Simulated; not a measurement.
# ZrSe2 (1T monolayer): band gap by G0W0 on PBEsol, part 2 of 2

How far does one-shot GW move the PBEsol gap of ZrSe2 (1T monolayer)?

PBEsol, then G0W0 on it, plane waves, PAW. Known limits of the many-body steps: not at the basis limit; coarse mesh for a sheet; no spin-orbit coupling.

So far. Step 2 (Bands along the symmetry lines): The gap is indirect, with the least direct gap 0.79 eV higher. Step 3 (One-shot GW): The gap on the mesh goes from 0.24 eV to 1.00 eV, a correction of +0.77 eV. Between the two edge states, bare exchange in place of the xc potential would open the gap by 6.13 eV, and correlation takes back 5.37 eV.

## Step 3: One-shot GW (continued)

Level of this step: G0W0 on PBEsol, plane waves, PAW; PAW set soft_1.

Limits: finite bands, cutoff and mesh; coarse mesh for a sheet; no spin-orbit coupling. v1 is the top filled band, c1 the lowest empty one. The levels before and after the correction (eV, zero at the valence-band top of each column):

```tsv
	conduction bottom	valence top
Kohn-Sham	0.24	0.00
G0W0	1.00	0.00
```

```tsv
	level	occupation	energy (eV)
Kohn-Sham	Γ v2-v1	2	0.000
Kohn-Sham	Γ c1-c2	0	1.022
Kohn-Sham	(0 -0.5 0) v2	2	-1.672
Kohn-Sham	(0 -0.5 0) v1	2	-1.099
Kohn-Sham	(0 -0.5 0) c1	0	0.236
Kohn-Sham	(0 -0.5 0) c2	0	2.682
G0W0	Γ v2-v1	2	0.000
G0W0	Γ c1-c2	0	1.905
G0W0	(0 -0.5 0) v2	2	-1.795
G0W0	(0 -0.5 0) v1	2	-1.183
G0W0	(0 -0.5 0) c1	0	1.005
G0W0	(0 -0.5 0) c2	0	3.641
```

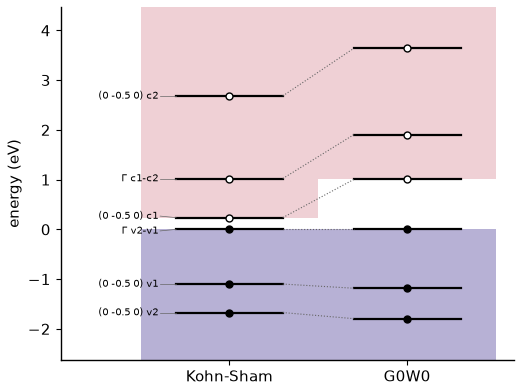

Levels before and after the correction. Shaded: valence and conduction bands. Filled marks are occupied levels, open marks empty ones.

The parts of the quasiparticle energy at the two band edges (eV; QP = start + Σx + Σc − Vxc):

```tsv
run	edge	start	Σx	Σc	Vxc	Z	QP
G0W0	valence top	-5.46	-17.49	1.36	-15.87	0.69	-5.72
G0W0	conduction bottom	-5.22	-10.25	-4.00	-14.76	0.68	-4.71
```

## Step 4: Spin-orbit coupling

The many-body steps leave out spin-orbit coupling, so its effect is taken from a two-component run, with twice the bands.

This step: DFT, PBEsol with spin-orbit coupling, plane waves, PAW; PAW set soft_1.

Contents of input.yaml:

```yaml
crystal:
  lattice:
    - [3.7111983336, 0.0, 0.0]
    - [-1.8555991668, 3.2139920354, 0.0]
    - [0.0, 0.0, 29.5]
  atoms:
    - { symbol: Zr, position: [0.0, 0.0, 0.5] }
    - { symbol: Se, position: [0.3333333333, 0.6666666667, 0.55371567] }
    - { symbol: Se, position: [0.6666666667, 0.3333333333, 0.44628433] }
  periodic: [true, true, false]
kpoints:
  mp_grid: { grid: [6, 6, 1] }
  band_path:
    path: [[0.0, 0.0, 0.0], [0.5, 0.0, 0.0], [0.3333333333, 0.3333333333, 0.0]]
    npoints: 1
hamiltonian:
  xc: pbesol
  pseudopotentials: { kind: paw_fr, paw: { folder: soft_1 }, xc_functional: pbe }
scf:
  occupations: { method: fermi_dirac, width: 0.02 }
  n_extra_bands: 10
magnetization:
  noncollinear: true
  spin_orbit: true
output:
  eigenvalues: true
```

On the command line:

```bash
dft run input.yaml --threads 8 --pin off --max-ram 17510MiB --backend cpu --events-out ev --progress --plain --runs-dir out
```

Numbers of over 12 decimals in the logs are rounded to 6 here.

Output:

```text
[...]
non-collinear run that drives no moment, with spin-orbit: no starting moment large enough to seed its density (crystal.atoms[].spin), no starting occupations that ask for one, no magnetisation constraint and no magnetic field, so the semilocal B_xc is pinned to zero
Crystal: 3 atoms, lattice volume = 351.869 Å³
Basis set: ecut = 420 eV, 6867 PW (Γ)
Bands: 54, of which v1, the nominal top of the filled ones, is band 44 counted from 1 (43 counted from 0)
Symmetry: 12 space group operations + 12 with time reversal
[...]
k-points: 7 of 36
Projection manifold: j_resolved (fully-relativistic pseudo-atomic orbitals)
[...]
SCF iter   1: F=—  HF=-14982.699731 eV  |F-HF|=—  |Δ(HF+E_count)|=         —  Δρ=1.72e-2  dr2=1.60e0  dr2_m=0.00e0 (ungated)  ethr=3.10e-3  |M|=0.00e0 ∫|m|=0.00e0 μB  |m|>n=0.0e0 m-floor=0.0e0 τ_xc=0.0e0  β_m=0.30  ⟨swp⟩=14.4  Hψ=1242  notcnv=0
[...]
spin=Noncollinear: Resta preconditioning applied to the charge; magnetization (m_x, m_y, m_z) channels mix plain (no charge-response kernel on spin).
SCF iter   2: F=—  HF=-14982.310111 eV  |F-HF|=—  |Δ(HF+E_count)|=   3.90e-1  Δρ=1.00e-2  dr2=4.77e-1  dr2_m=0.00e0 (ungated)  ethr=3.10e-3  |M|=0.00e0 ∫|m|=0.00e0 μB  |m|>n=0.0e0 m-floor=0.0e0 τ_xc=0.0e0  β_m=0.46  ⟨swp⟩=3.4  Hψ=342  notcnv=0  defer=28
[...]
SCF iter   9: F=-14982.177622 eV  HF=-14982.177622 eV  |F-HF|=6.68e-8  |Δ(HF+E_count)|=   3.83e-7  Δρ=4.25e-6  dr2=8.67e-8  dr2_m=0.00e0 (ungated)  ethr=2.27e-10  |M|=0.00e0 ∫|m|=0.00e0 μB  |m|>n=0.0e0 m-floor=0.0e0 τ_xc=0.0e0  ⟨swp⟩=16.6  Hψ=1068  notcnv=0
SCF 1 converged in 9 iterations: F = -14982.177622 eV  dr2 = 8.67e-8
[...]
SCF converged after 9 iterations
Magnetization: |M| = 0.0000 μB,  M = (+0.0000, +0.0000, +0.0000) μB
Absolute magnetization: 0.0000 μB (∫|m|)
  site 0: m = (+0.0000, +0.0000, +0.0000) μB, |m| = 0.0000 μB  (R = 1.10 Å)
  site 1: m = (+0.0000, +0.0000, +0.0000) μB, |m| = 0.0000 μB  (R = 1.10 Å)
  site 2: m = (+0.0000, +0.0000, +0.0000) μB, |m| = 0.0000 μB  (R = 1.10 Å)
Free energy (F): -14982.177622 eV
[...]
Internal energy: -14982.176297 eV  (E = F + TS)
E sigma→0 (E₀):  -14982.176960 eV
Entropy (-TS):   -0.001325 eV (-0.442 meV/atom)
Fermi energy:    -5.267482 eV
[...]
--- Band table (eV; the first three rows and the last of 7) ---
  k-point 0: bands = [... 40 lower, -5.5947, -5.5947, -5.2965, -5.2965, -4.4334, -4.4334, -4.4237, -4.4237, ... 6 higher]
  k-point 1: bands = [... 40 lower, -6.3854, -6.3854, -6.1278, -6.1278, -4.5096, -4.5096, -3.6157, -3.6157, ... 6 higher]
  k-point 2: bands = [... 40 lower, -6.8535, -6.8535, -6.5334, -6.5334, -5.0151, -5.0151, -2.9910, -2.9910, ... 6 higher]
  k-point 6: bands = [... 40 lower, -7.7683, -7.7683, -7.6077, -7.6077, -3.5808, -3.5808, -3.1093, -3.1093, ... 6 higher]
```

Wall time 7.5 s (8 threads of Arm Neoverse V1, shared host); peak memory 1.7 GiB; 54 s of CPU time.

This step gave:

```yaml
gap: 0.08300 eV
valence_top_at: Γ
conduction_bottom_at: M
least_direct_gap: 0.8632 eV
cell_height: 29.5 Å
thickness_between_outer_atoms: 3.169 Å
ionisation_potential_top_face: 5.297 eV
electron_affinity_top_face: 5.214 eV
```

The gap stands −0.15 eV against PBEsol.

With spin-orbit coupling the PBEsol gap goes from 0.236 eV to 0.083 eV, a change of −0.153 eV, read at the same corners and edge points and on the mesh. Added to the G0W0 gap, 1.005 eV, it gives 0.852 eV.

## Step 5: Outcome

```yaml
pbesol_gap: 0.24 eV, indirect
g0w0_gap_on_the_mesh: 1.00 eV, from k = Γ to k = (0.000, -0.500, 0.000)
with_the_spin_orbit_change: 0.85 eV
gw_settings: 6×6×1 mesh, 518 empty bands, screening to 75 eV, PAW set soft_1 files
known_limits: not at the basis limit; coarse mesh for a sheet
```

G0W0 changes the gap by +0.77 eV, from 0.24 eV to 1.00 eV on the mesh: the valence edge shifts by −0.26 eV and the conduction edge by +0.51 eV on the run's own scale; in a sheet such absolute shifts are far from their band limit. Z is 0.69 and 0.68 at the edges. The GW step took 2.5 min, about 72 times the 2.1 s of the PBEsol step. The run is at finite bands, cutoff and mesh; with a second rung (231 bands and 41 eV gave 0.91 eV, 540 bands and 75 eV 1.00 eV), a line in one over the bands estimates the limit at 1.08 eV on this mesh. The mesh in the plane is coarse for a sheet; gap and any exciton binding can still move on denser ones.

[Paths, hosts, dates, memory and timing lines, banners, echoed tables and standing remarks are left out of the program output.]

[Logs are printed without paths, hosts, clocks, repeated set-up lines and the standing remarks that a program may print on its own settings, such as how far it seeks lower states.]

[Runs of the session that timed out or met a known fault of the program may be left out.]

[Cells called generated may have been cut or substituted from an entry of the Crystallography Open Database or the Materials Project.]

[Hosts, paths, dates, database ids (printed as entryN), source tags and the programs' standing remarks are cut or masked in the printed files.]
